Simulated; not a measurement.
## Geometry relaxation, with input and output: TaO (charge +1)

System: TaO, charge +1, SMILES [O]=[Ta+].
Method: RKS PBE0-D4/def2-TZVPP.

Figures and captions count atoms from 1; the log counts them from 0 in places.

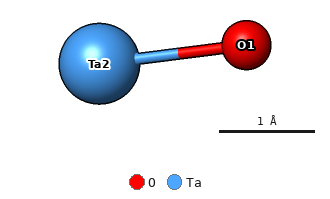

The structure as given in the input (ball-and-stick view, seen at a tilt; atoms are numbered from 1 in the order of the input). Sticks mark near contacts. Bond lengths as drawn: O–Ta 1.68 Å.

## Input file
```yaml
crystal:
  periodic: [false, false, false]
  atoms:
    - { symbol: O, position_ang: [0.0, 0.0, 0.01160892] }
    - { symbol: Ta, position_ang: [0.0, 0.0, 1.68824108] }
total_charge: 1
basis:
  gaussian: { orbitals: def2-TZVPP }
hamiltonian:
  xc: pbe0
  dispersion: d4
relax:
  f_tol: 0.002
  max_steps: 150
```

Run on 2 threads of Intel Xeon @ 2.50GHz (Skylake/Cascade Lake), 64 GiB of memory available, shared host.

Launched with:
```bash
dft run input.yaml --threads 2 --pin off --max-ram 5120MiB --backend cpu --events-out ev --progress --plain --runs-dir out
```

## The program's output
```
The last accepted step is kept in [file] (removed where the run ends without a failure and the disk answers)
Engine: dft, x86_64-unknown-linux-gnu
Functional definition: PBE0
  parameter a = 0.25
  parameter kappa = 0.804
  parameter beta = 0.06672455060314922
  exchange = (1 - a)*pbe_x(kappa = kappa, mu = beta*pi^2/3) + a*exact_x
  correlation = pbe_c(beta = beta)
559 factors; their error is unknown
mean field evaluation 1: about -3555.0823 eV, gradient 1.3e2 eV
mean field evaluation 2: about -3227.8224 eV, gradient 3.0e2 eV
mean field evaluation 4: about -3586.2212 eV, gradient 1.5e1 eV
mean field evaluation 8: about -3586.6893 eV, gradient 7.0e-2 eV
mean field evaluation 16: about -3586.6949 eV, gradient 5.8e-5 eV
mean field -3586.69486067 eV, -131.8086049807 hartree, gradient 1.4e-5 eV, S^2 0.000000; 0 other end points of the search recorded, 0 dependent functions left out
the calculation of the forces begins
reference -3586.69488623 eV, -131.8086059200 hartree; 10, 10 occupied and 77, 77 virtual orbitals, 559 factors
relax step   1: F+E_penalty+E_count = -3586.71658320 eV  Δ(F+E_penalty+E_count) = +0.000e0 eV  max|allowed force component| = 1.854e0 eV/Å  Δτ_max = 0.0000 Å  (32 SCF iters, accepted)
these checks for a lower state are left out or cut short: starts, cluster_reference, orbital_swaps, neighbouring_geometries, increment
559 factors; their error is unknown
mean field -3586.72153116 eV, -131.8095851029 hartree, gradient 1.4e-5 eV, S^2 0.000000; 0 other end points of the search recorded, 0 dependent functions left out
the calculation of the forces begins
reference -3586.72155681 eV, -131.8095860454 hartree; 10, 10 occupied and 77, 77 virtual orbitals, 559 factors
relax step   2: F+E_penalty+E_count = -3586.74336091 eV  Δ(F+E_penalty+E_count) = -2.678e-2 eV  max|allowed force component| = 3.809e-2 eV/Å  Δτ_max = 0.0138 Å  (34 SCF iters, accepted)
these checks for a lower state are left out or cut short: starts, cluster_reference, orbital_swaps, neighbouring_geometries, increment
559 factors; their error is unknown
mean field evaluation 32: about -3586.7215 eV, gradient 3.4e-4 eV
mean field -3586.72153924 eV, -131.8095853998 hartree, gradient 2.5e-5 eV, S^2 0.000000; 0 other end points of the search recorded, 0 dependent functions left out
the calculation of the forces begins
reference -3586.72156489 eV, -131.8095863425 hartree; 10, 10 occupied and 77, 77 virtual orbitals, 559 factors
relax step   3: F+E_penalty+E_count = -3586.74337119 eV  Δ(F+E_penalty+E_count) = -1.028e-5 eV  max|allowed force component| = 1.044e-3 eV/Å  Δτ_max = 0.0003 Å  (34 SCF iters, accepted)
```

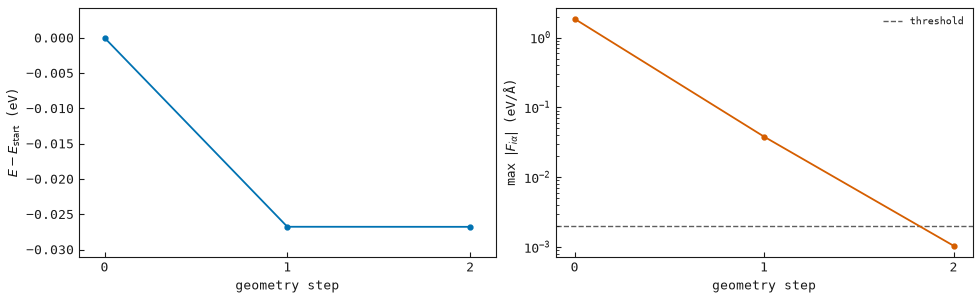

Progress of the relaxation, step by step (the first geometry is step 0 here and step 1 in the log). The largest moves after the best rigid fit, 0.014 Å, are those of O1 and Ta2. Largest moves by element: Ta 0.014 Å, O 0.014 Å. Distances before and after: O1–Ta2 1.677 → 1.648 Å. Over 2 geometry steps the energy falls by 0.027 eV. Largest force component: 1.9 eV/Å at the start, 0.001 eV/Å at the end. (Atoms are counted from 1 in the order of the input.)

```
559 factors; their error is unknown
mean field -3586.72153924 eV, -131.8095853998 hartree, gradient 2.5e-5 eV, S^2 0.000000; 1 other end points of the search recorded, 0 dependent functions left out
the calculation of the forces begins
reference -3586.72156489 eV, -131.8095863425 hartree; 10, 10 occupied and 77, 77 virtual orbitals, 559 factors
Total energy: -3586.74339684 eV, -131.8103886520 hartree
Atom 0 at    -0.000000     0.000000     0.025722 Å, force     0.000000    -0.000000    -0.001044 eV/Å
Atom 1 at     0.000000    -0.000000     1.674128 Å, force    -0.000000     0.000000     0.001044 eV/Å
Dipole moment:    -0.000000    -0.000000     0.651526 e Å
```

## Trajectory as extended XYZ (Å, eV, eV/Å), 3 frames, from step=1 to step=3
```
2
Properties=species:S:1:pos:R:3:forces:R:3 step=1 energy=-3586.71658
O     0.0000    0.0000    0.0116    0.0000   0.0000   1.8538
Ta    0.0000    0.0000    1.6882    0.0000   0.0000  -1.8538
2
Properties=species:S:1:pos:R:3:forces:R:3 step=2 energy=-3586.74336
O     0.0000    0.0000    0.0254    0.0000   0.0000   0.0381
Ta    0.0000    0.0000    1.6744    0.0000   0.0000  -0.0381
2
Properties=species:S:1:pos:R:3:forces:R:3 step=3 energy=-3586.74337
O     0.0000    0.0000    0.0257    0.0000   0.0000  -0.0010
Ta    0.0000    0.0000    1.6741    0.0000   0.0000   0.0010
```

## Summary

- outcome: converged
- total energy: −3586.7434 eV
- mean-field energy: −3586.7216 eV
- SCF solution under orbital rotations: stable
- largest force (length of the vector) at the end: 0.001 eV/Å
- wall time: 4.5 s (CPU time 8.2 s)
- peak memory: 0.15 GiB
